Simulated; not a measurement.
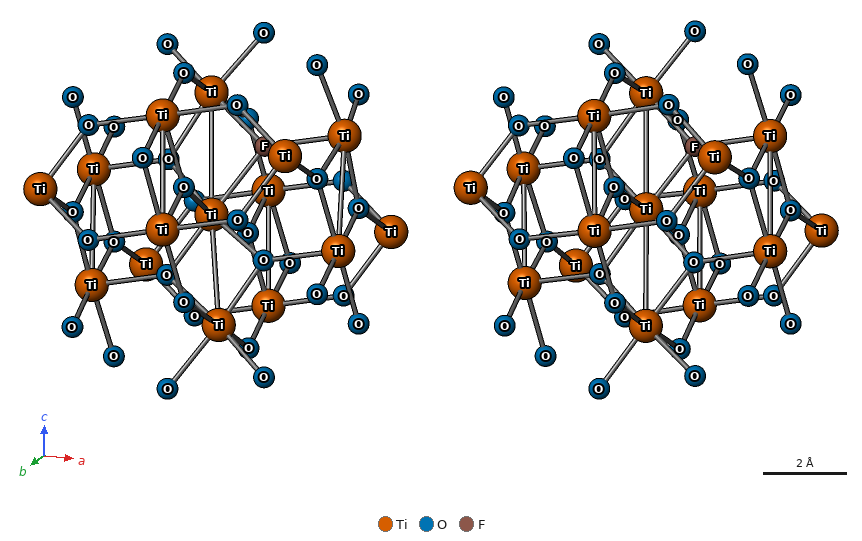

Two geometries of a defect cell of composition Ti₂₄O₄₇F (cell charge −1), drawn at one scale. One is the start of a relaxation, the other its converged end. Style: ball-and-stick. Shown: the atoms within 5.0 Å of the atom that moves most (axes of the cell of the calculation (origin shifted)), from a free direction.

The calculation used an electronic-structure code, DFT, PBEsol, PAW, plane waves. Settings: plane-wave cutoff 420 eV; k-point mesh 1 × 1 × 1; mesh shifted by (0.25, 0.25, 0.25); collinear spin; atoms relaxed in a fixed cell; force threshold 0.03 eV/Å; at most 80 steps.

> Which one is relaxed?

The left one is the relaxed one. A Ti atom moves most: 0.16 Å roughly along [−1 1 −2]. By element the largest moves are Ti 0.16 Å, O 0.07 Å, F 0.03 Å. The cell doesn't change. Among the contacts that change: F–Ti 1.930 → 2.102 Å, Ti–Ti 2.965 → 3.126 Å, F–Ti 1.986 → 2.122 Å, Ti–Ti 2.970 → 2.852 Å. Among the angles between lasting bonds that change: Ti–O–Ti 100.5° → 108.0°, Ti–O–Ti 129.0° → 135.9°, Ti–O–Ti 128.9° → 133.8°. After 7 geometry steps the energy has fallen by 1.150 eV per cell of the calculation. Largest force component: 3.1 eV/Å at the start, 0.015 eV/Å at the end.

Limits of the set-up: the cell is charged, on a uniform background, and energies carry no finite-size correction.

Timing: the PBEsol relaxation behind this (72 atoms in its input) took 14 s of wall time on one NVIDIA GB200 GPU, with 8 threads of Arm Neoverse V2. The command was `dft run in.yaml --threads 8 --pin off --max-ram 118750MiB --runs-dir r --events-out ev --progress --plain --backend cuda --devices 0, --max-vram 170GiB`. The host was shared, so the time is rough. The program was a development build.
